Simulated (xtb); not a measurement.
## Geometry relaxation of CH6Si2 (part 2 of 2)

CH6Si2; GFN2-xTB (xtb 6.7.1 later snapshot). The atoms were displaced at random from an optimised geometry.

Geometry of the input (Å):
```
C  -0.7603  0.0649  -0.6965
Si 0.8429  0.7700  -0.1248
Si -0.1329  -1.0006  0.8492
H  -1.6287  0.6217  -0.5626
H  -0.7962  -0.5247  -1.5331
H  0.7626  2.2632  0.4571
H  2.0596  0.8606  -0.9810
H  0.4273  -2.3030  0.6457
H  -0.8734  -0.8425  2.0848
```

What the program printed, continued:
```
================
 final structure:
================
9
 xtb: 6.7.1
C           -0.73111821797961        0.02413367714255       -0.64287371498678
Si           0.89502708948669        0.88178740295983       -0.08924424223826
Si          -0.07552296058244       -0.94239301659946        0.88471393699722
H           -1.65325669852160        0.58103059977559       -0.52910529942650
H           -0.73497730178235       -0.49316580460562       -1.59616876411657
H            0.74864244967663        2.24443076578937        0.42095819434289
H            2.01622381878457        0.81990067088481       -1.02466748160474
H            0.34159341665500       -2.31887613361663        0.62982698601596
H           -0.90572159573690       -0.88736816173043        2.08532038501676

 Bond Distances (Angstroems)
 ---------------------------
C1-Si2=1.9200        C1-Si3=1.9229        C1-H4=1.0832         C1-H5=1.0846         Si2-C1=1.9200        Si2-Si3=2.2843
Si2-H6=1.4624        Si2-H7=1.4615        Si3-C1=1.9229        Si3-Si2=2.2843       Si3-H8=1.4607        Si3-H9=1.4607
H4-C1=1.0832         H5-C1=1.0846         H6-Si2=1.4624        H7-Si2=1.4615        H8-Si3=1.4607        H9-Si3=1.4607
 C  H  Rav=1.0839 sigma=0.0007  Rmin=1.0832  Rmax=1.0846     2
 Si H  Rav=1.4613 sigma=0.0007  Rmin=1.4607  Rmax=1.4624     4
 Si C  Rav=1.9214 sigma=0.0014  Rmin=1.9200  Rmax=1.9229     2
 Si Si Rav=2.2843 sigma=0.0000  Rmin=2.2843  Rmax=2.2843     1

 selected bond angles (degree)
 --------------------
Si3-C1-Si2= 72.94              H4-C1-Si2=117.46               H4-C1-Si3=117.72               H5-C1-Si2=118.00
H5-C1-Si3=117.37               H5-C1-H4=109.54                Si3-Si2-C1= 53.59              H6-Si2-C1=115.60
H6-Si2-Si3=123.56              H7-Si2-C1=116.50               H7-Si2-Si3=124.40              H7-Si2-H6=109.85
Si2-Si3-C1= 53.47              H8-Si3-C1=115.62               H8-Si3-Si2=123.83              H9-Si3-C1=116.12
H9-Si3-Si2=124.18              H9-Si3-H8=109.95

 selected dihedral angles (degree)
 ---------------------------------
Si3-Si2-C1-H4=112.89          Si3-Si2-C1-H5=247.57          H6-Si2-C1-Si3=245.90          H6-Si2-C1-H4=358.79
H6-Si2-C1-H5=133.47           H7-Si2-C1-Si3=114.63          H7-Si2-C1-H4=227.52           H7-Si2-C1-H5=  2.20
Si2-Si3-C1-H4=247.44          Si2-Si3-C1-H5=113.21          H8-Si3-C1-Si2=245.59          H8-Si3-C1-H4=133.04
H8-Si3-C1-H5=358.81           H9-Si3-C1-Si2=114.55          H9-Si3-C1-H4=  2.00           H9-Si3-C1-H5=227.77
C1-Si3-Si2-H6= 98.91          C1-Si3-Si2-H7=260.39          H8-Si3-Si2-C1= 98.70          H8-Si3-Si2-H6=197.61
H8-Si3-Si2-H7=359.09          H9-Si3-Si2-C1=260.84          H9-Si3-Si2-H6=359.75          H9-Si3-Si2-H7=161.23
           -------------------------------------------------
          |                Final Singlepoint                |
           -------------------------------------------------

          ...................................................
          :                      SETUP                      :
          :.................................................:
          :  # basis functions                  30          :
          :  # atomic orbitals                  28          :
          :  # shells                           14          :
          :  # electrons                        18          :
          :  max. iterations                   250          :
          :  Hamiltonian                  GFN2-xTB          :
          :  restarted?                      false          :
          :  GBSA solvation                  false          :
          :  PC potential                    false          :
          :  electronic temp.          300.0000000     K    :
          :  accuracy                    1.0000000          :
          :  -> integral cutoff          0.2500000E+02      :
          :  -> integral neglect         0.1000000E-07      :
          :  -> SCF convergence          0.1000000E-05 Eh   :
          :  -> wf. convergence          0.1000000E-03 e    :
          :  Broyden damping             0.4000000          :
          :  net charge                          0          :
          :  unpaired electrons                  0          :
          ...................................................

 iter      E             dE          RMSdq      gap      omega  full diag
   1     -8.6758068 -0.867581E+01  0.814E-05    2.93       0.0  T
   2     -8.6758068 -0.111910E-12  0.529E-05    2.93     629.7  T
   3     -8.6758068  0.274802E-11  0.545E-05    2.93     611.9  T

   *** convergence criteria satisfied after 3 iterations ***

         #    Occupation            Energy/Eh            Energy/eV
      -------------------------------------------------------------
         1        2.0000           -0.7491043             -20.3842
       ...           ...                  ...                  ...
         3        2.0000           -0.5298722             -14.4186
         4        2.0000           -0.4539045             -12.3514
         5        2.0000           -0.4213793             -11.4663
         6        2.0000           -0.4191628             -11.4060
         7        2.0000           -0.4190656             -11.4034
         8        2.0000           -0.3600750              -9.7981
         9        2.0000           -0.3232006              -8.7947 (HOMO)
        10                         -0.2156152              -5.8672 (LUMO)
        11                         -0.1836953              -4.9986
        12                         -0.1681029              -4.5743
        13                         -0.1487381              -4.0474
        14                         -0.1328366              -3.6147
       ...                                ...                  ...
        28                          1.0715867              29.1594
      -------------------------------------------------------------
                  HL-Gap            0.1075855 Eh            2.9275 eV
             Fermi-level           -0.2694079 Eh           -7.3310 eV

 SCC (total)                   0 d,  0 h,  0 min,  0.002 sec
 SCC setup                      ...        0 min,  0.000 sec (  1.596%)
 Dispersion                     ...        0 min,  0.000 sec (  0.605%)
 classical contributions        ...        0 min,  0.000 sec (  0.240%)
 integral evaluation            ...        0 min,  0.001 sec ( 23.166%)
 iterations                     ...        0 min,  0.001 sec ( 31.173%)
 molecular gradient             ...        0 min,  0.001 sec ( 39.759%)
 printout                       ...        0 min,  0.000 sec (  2.972%)

         :::::::::::::::::::::::::::::::::::::::::::::::::::::
         ::                     SUMMARY                     ::
         :::::::::::::::::::::::::::::::::::::::::::::::::::::
         :: total energy              -8.573642363506 Eh    ::
         :: gradient norm              0.002082908598 Eh/a0 ::
         :: HOMO-LUMO gap              2.927549262719 eV    ::
         ::.................................................::
         :: SCC energy                -8.675803628033 Eh    ::
         :: -> isotropic ES            0.019200242110 Eh    ::
         :: -> anisotropic ES          0.001008796111 Eh    ::
         :: -> anisotropic XC          0.005999317069 Eh    ::
         :: -> dispersion             -0.005067906859 Eh    ::
         :: repulsion energy           0.102161264527 Eh    ::
         :: add. restraining           0.000000000000 Eh    ::
         :: total charge              -0.000000000000 e     ::
         :::::::::::::::::::::::::::::::::::::::::::::::::::::

           -------------------------------------------------
          |                Property Printout                |
           -------------------------------------------------

    * Orbital Energies and Occupations

         #    Occupation            Energy/Eh            Energy/eV
      -------------------------------------------------------------
         1        2.0000           -0.7491043             -20.3842
         2        2.0000           -0.6253294             -17.0161
         3        2.0000           -0.5298722             -14.4186
         4        2.0000           -0.4539045             -12.3514
         5        2.0000           -0.4213793             -11.4663
         6        2.0000           -0.4191628             -11.4060
         7        2.0000           -0.4190656             -11.4034
         8        2.0000           -0.3600750              -9.7981
         9        2.0000           -0.3232006              -8.7947 (HOMO)
        10                         -0.2156152              -5.8672 (LUMO)
        11                         -0.1836953              -4.9986
        12                         -0.1681029              -4.5743
        13                         -0.1487381              -4.0474
        14                         -0.1328366              -3.6147
        15                         -0.0918932              -2.5005
        16                         -0.0914305              -2.4880
        17                         -0.0635749              -1.7300
        18                         -0.0544472              -1.4816
        19                         -0.0338500              -0.9211
        20                          0.1488469               4.0503
       ...                                ...                  ...
        28                          1.0715867              29.1594
      -------------------------------------------------------------
                  HL-Gap            0.1075855 Eh            2.9275 eV
             Fermi-level           -0.2694079 Eh           -7.3310 eV

     #   Z          covCN         q      C6AA      α(0)
     1   6          3.593    -0.255    26.444     7.448
     2  14          3.659     0.336   101.585    19.319
     3  14          3.660     0.335   101.612    19.322
     4   1          0.925     0.004     2.982     2.700
     5   1          0.925     0.004     2.987     2.703
     6   1          0.919    -0.107     5.808     3.769
     7   1          0.919    -0.106     5.770     3.757
     8   1          0.919    -0.106     5.781     3.760
     9   1          0.919    -0.106     5.762     3.754

 Mol. C6AA /au·bohr⁶  :       1452.086767
 Mol. C8AA /au·bohr⁸  :      58602.709527
 Mol. α(0) /au        :         66.532635

Wiberg/Mayer (AO) data.
largest (>0.10) Wiberg bond orders for each atom

 ---------------------------------------------------------------------------
     #   Z sym  total        # sym  WBO       # sym  WBO       # sym  WBO
 ---------------------------------------------------------------------------
     1   6      3.945 --     4      0.987     5      0.987     2      0.925
                             3      0.923
     2  14      3.665 --     1      0.925     3      0.905     6      0.871
                             7      0.871
     3  14      3.663 --     1      0.923     2      0.905     8      0.871
                             9      0.871
     4   1      1.000 --     1      0.987
     5   1      1.000 --     1      0.987
     6   1      0.989 --     2      0.871
     7   1      0.989 --     2      0.871
     8   1      0.989 --     3      0.871
     9   1      0.989 --     3      0.871
 ---------------------------------------------------------------------------

Topologies differ in total number of bonds
Writing topology from bond orders to xtbtopo.mol

molecular dipole:
                 x           y           z       tot (Debye)
 q only:        0.411      -0.022       0.374
   full:        0.243      -0.013       0.217       0.828
molecular quadrupole (traceless):
                xx          xy          yy          xz          yz          zz
 q only:        0.503      -0.345      -0.898       1.076       0.205       0.395
  q+dip:       -0.079      -0.290       0.038      -0.399       0.320       0.041
   full:        0.185      -0.674      -0.460       0.078       0.661       0.275

           -------------------------------------------------
          |                Geometry Summary                 |
           -------------------------------------------------

      molecular mass/u    :       74.2293778
   center of mass at/Å    :        0.1892233      -0.0197597       0.1967662
  moments of inertia/u·Å² :        0.3905255E+02   0.9610442E+02   0.1204565E+03
rotational constants/cm⁻¹ :        0.4316653E+00   0.1754096E+00   0.1399478E+00

 * 9 selected distances

     #   Z          #   Z                                           value/Å
     1   6          2  14                                         1.9200064
     1   6          3  14                                         1.9228894
     2  14          3  14                                         2.2843373 (max)
     1   6          4   1                                         1.0832438 (min)
     1   6          5   1                                         1.0846130
     2  14          6   1                                         1.4623722
     2  14          7   1                                         1.4614818
     3  14          8   1                                         1.4607052
     3  14          9   1                                         1.4607237

 * 4 distinct bonds (by element types)

   Z      Z             #   av. dist./Å        max./Å        min./Å
   1 H    6 C           2     1.0839284     1.0846130     1.0832438
   1 H   14 Si          4     1.4613207     1.4623722     1.4607052
   6 C   14 Si          2     1.9214479     1.9228894     1.9200064
  14 Si  14 Si          1     2.2843373     2.2843373     2.2843373

optimized geometry written to: xtbopt.xyz

           -------------------------------------------------
          | TOTAL ENERGY               -8.573642363506 Eh   |
          | GRADIENT NORM               0.002082908598 Eh/α |
          | HOMO-LUMO GAP               2.927549262719 eV   |
           -------------------------------------------------

------------------------------------------------------------------------
------------------------------------------------------------------------
 total:
 *  cpu-time:     0 d,  0 h,  0 min,  0.032 sec
 * ratio c/w:     1.000 speedup
 SCF:
 *  cpu-time:     0 d,  0 h,  0 min,  0.004 sec
 * ratio c/w:     1.000 speedup
 ANC optimizer:
 *  cpu-time:     0 d,  0 h,  0 min,  0.020 sec
 * ratio c/w:     1.000 speedup
```

File xtbopt.xyz:
```
9
 energy: -8.573642363506 gnorm: 0.002082908598 xtb: 6.7.1
C           -0.73111821797961        0.02413367714255       -0.64287371498678
Si           0.89502708948669        0.88178740295983       -0.08924424223826
Si          -0.07552296058244       -0.94239301659946        0.88471393699722
H           -1.65325669852160        0.58103059977559       -0.52910529942650
H           -0.73497730178235       -0.49316580460562       -1.59616876411657
H            0.74864244967663        2.24443076578937        0.42095819434289
H            2.01622381878457        0.81990067088481       -1.02466748160474
H            0.34159341665500       -2.31887613361663        0.62982698601596
H           -0.90572159573690       -0.88736816173043        2.08532038501676
```

Standard error:
```
normal termination of xtb
```

Trajectory as extended XYZ (Å, eV, eV/Å), 5 frames, from step=0 to step=4:
```
9
Properties=species:S:1:pos:R:3 step=0 energy=-232.88729
C    -0.7603    0.0649   -0.6965
Si    0.8429    0.7700   -0.1248
Si   -0.1329   -1.0006    0.8492
H    -1.6287    0.6217   -0.5626
H    -0.7962   -0.5247   -1.5331
H     0.7626    2.2632    0.4571
H     2.0596    0.8606   -0.9810
H     0.4273   -2.3030    0.6457
H    -0.8734   -0.8425    2.0848
9
Properties=species:S:1:pos:R:3 step=1 energy=-233.25436
C    -0.7396    0.0416   -0.6634
Si    0.8854    0.8545   -0.1206
Si   -0.0830   -0.9640    0.8954
H    -1.6400    0.6109   -0.5421
H    -0.7631   -0.5183   -1.5766
H     0.7351    2.2352    0.4456
H     2.0487    0.8463   -1.0229
H     0.3650   -2.3262    0.6304
H    -0.9077   -0.8705    2.0929
9
Properties=species:S:1:pos:R:3 step=2 energy=-233.28514
C    -0.7361    0.0230   -0.6448
Si    0.8871    0.8790   -0.0870
Si   -0.0591   -0.9325    0.8965
H    -1.6552    0.5877   -0.5319
H    -0.7393   -0.5016   -1.6007
H     0.7586    2.2168    0.4101
H     2.0176    0.8424   -1.0143
H     0.3364   -2.3196    0.6240
H    -0.9091   -0.8858    2.0869
9
Properties=species:S:1:pos:R:3 step=3 energy=-233.29990
C    -0.7321    0.0249   -0.6451
Si    0.8928    0.8833   -0.0939
Si   -0.0761   -0.9417    0.8865
H    -1.6529    0.5842   -0.5302
H    -0.7363   -0.4961   -1.5987
H     0.7439    2.2404    0.4259
H     2.0220    0.8186   -1.0241
H     0.3413   -2.3180    0.6290
H    -0.9018   -0.8861    2.0892
9
Properties=species:S:1:pos:R:3 step=4 energy=-233.30069
C    -0.7311    0.0241   -0.6429
Si    0.8950    0.8818   -0.0892
Si   -0.0755   -0.9424    0.8847
H    -1.6533    0.5810   -0.5291
H    -0.7350   -0.4932   -1.5962
H     0.7486    2.2444    0.4210
H     2.0162    0.8199   -1.0247
H     0.3416   -2.3189    0.6298
H    -0.9057   -0.8874    2.0853
```

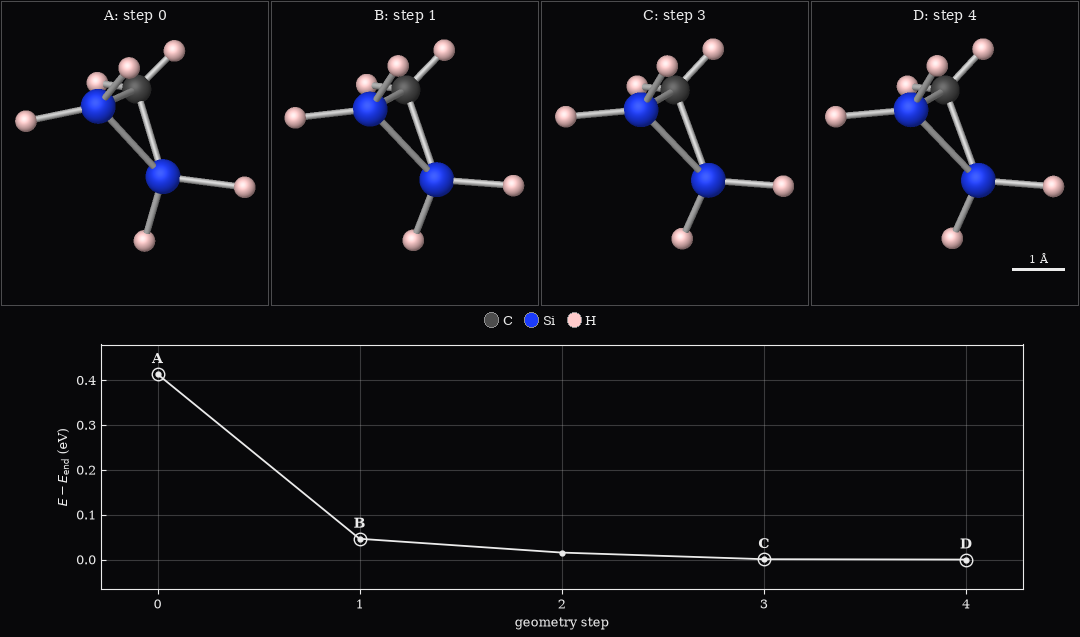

Frames of the relaxation (ball-and-stick view, seen at a tilt) above the curves, on which the letters mark them (steps are counted from 0).

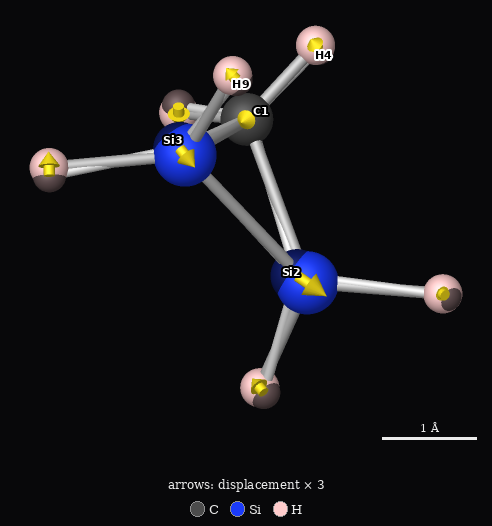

Start (faint) and end (solid) with the displacements as yellow arrows, magnified 3 times (ball-and-stick view, seen at a tilt). The two geometries are laid on each other by the best rigid fit. The atom that moves furthest after the best rigid fit is Si2 (0.13 Å). By element the largest moves are Si 0.13 Å, H 0.09 Å, C 0.07 Å. Among the contacts that change: Si2–H6 1.605 → 1.462 Å, C1–Si2 1.842 → 1.920 Å, C1–H5 1.024 → 1.085 Å, C1–Si3 1.979 → 1.923 Å. Among the angles that change: H6–Si2–H7 101.1° → 109.9°, Si3–C1–H5 109.8° → 117.4°, C1–Si2–H7 123.7° → 116.5°. The energy falls by 0.413 eV in 4 geometry steps. (Atoms are counted from 1 in the order of the input.)

Results in brief:

```csv
quantity,value
outcome,converged
electrons treated,18
total energy,−8.573642 hartree
dispersion energy,−0.005068 hartree
basis functions,30
HOMO,−8.79 eV
LUMO,−5.87 eV
dipole moment,0.83 D
peak memory,0.077 GiB
```

Settings noted for this run: method = gfn2-xtb; task = optimise; opt_level = sloppy; x = {}; partner = base.
